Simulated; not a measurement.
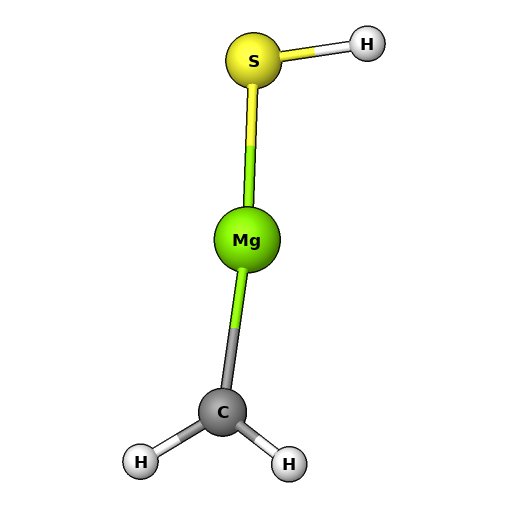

Every bond is drawn as one stick, whatever its order.

The species has charge +1 and is a spin singlet. Computed geometry: PBE0-D4/def2-TZVP optimisation. No frequency run is at hand to confirm it as a minimum.

Describe the molecule.

It has 6 atoms: 1 carbon, 3 hydrogen, 1 magnesium and 1 sulfur (CH3MgS(+)). All atoms lie on one plane. Coordination: 1 Mg linear; 1 C trigonal planar; 1 S bent.

Time and hardware: the PBE0-D4/def2-TZVP run behind this (6 atoms in its input) took 17 s of wall time on 2 threads of Arm Neoverse V1. The host was shared, and the program was a development build.
